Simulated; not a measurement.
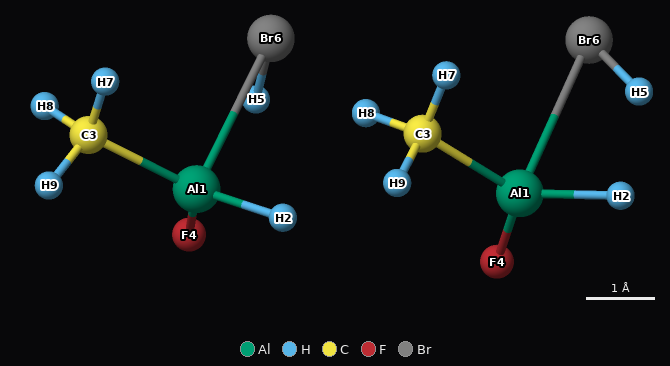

Two geometries of CH5AlBrF (started from a transition state, displaced along its imaginary mode), drawn at one scale. One is the start of a relaxation, the other its converged end. Style: ball-and-stick. Shown at a tilt.

Computed with RKS PBE0-D4/def2-TZVP. (force threshold 0.005 eV/Å; at most 200 steps)

Q: Which geometry has the lower energy?

A: The left one is the relaxed one. The atom that moves furthest after the best rigid fit is H5 (1.55 Å). Largest moves by element: H 1.55 Å, F 0.57 Å, Br 0.54 Å, Al 0.31 Å, C 0.05 Å. Near-neighbour distances that change, for instance: Al1–Br6 2.955 → 2.834 Å, H5–Br6 1.315 → 1.428 Å, Al1–H2 1.551 → 1.582 Å, Al1–F4 1.664 → 1.675 Å. Bond angles that change, for instance: Al1–Br6–H5 55.5° → 78.7°, H2–Al1–Br6 80.3° → 98.5°, F4–Al1–Br6 97.2° → 84.6°. Among other motions, groups turn about Al1–Br6 by about 110°. The energy falls by 0.367 eV in 39 accepted moves (48 points after the start). Largest force component: 3.9 eV/Å at the start, 0.004 eV/Å at the end. The line search rejected the trial steps at points 2, 8, 10, 16, 17, 22, 29, 34 and more of the run, counted from 0.

Timing: the PBE0-D4/def2-TZVP run behind this (9 atoms in its input) took 2.5 min on 4 threads of Arm Neoverse V2. Command: `dft run in.yaml --threads 4 --pin off --events-out ev --progress --plain --max-ram 9574MiB`. The host was shared with other jobs. The program was a development build.
